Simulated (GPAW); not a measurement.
# Bands of SnS along high-symmetry lines

A single layer of SnS with a rectangular cell, 2.9 Å from its lowest to its highest nuclei, a = 4.024 Å and b = 3.978 Å in the plane. These bands were computed with LDA in GPAW (a plane-wave cutoff of 450 eV). Dots are the computed points. Zero is the top of the valence band.

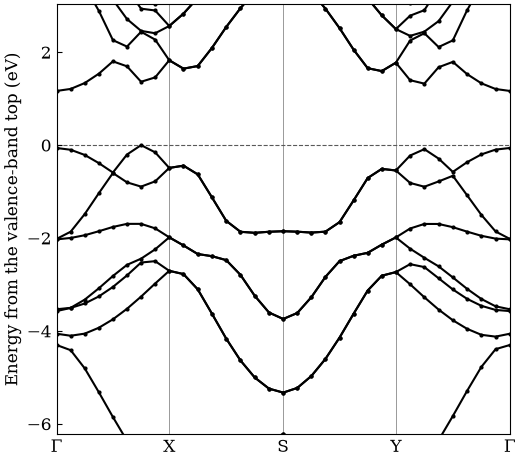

Along this path the valence-band top lies between X and Γ (about 25 % of the way from X) and the conduction-band bottom at Γ. That makes an indirect gap of 1.17 eV. Vertical transitions start at 1.23 eV, at Γ. LDA as a rule gives too small a gap, so the measured one is probably larger. Spin–orbit coupling is left out.

```
point  highest filled (eV)  lowest empty (eV)  difference (eV)
    Γ                −0.06               1.17             1.23
    X                −0.49               1.83             2.32
    S                −1.85               3.69             5.54
    Y                −0.55               1.78             2.32
```

Some of these levels lie outside the frame of the plot.

Measured cost of this study's runs, whether or not they are used above (GPAW, LDA, SnS, 4 atoms, cutoff 450 eV), all on 4 MPI ranks of Arm Neoverse V1, shared host:

| run | k-mesh | wall time |
| --- | --- | --- |
| SCF | 8×8×1 | 17 s |
| bands | – | 21 s |

Each time is that of one step. Some steps read the files of earlier runs, which need not all be listed here.
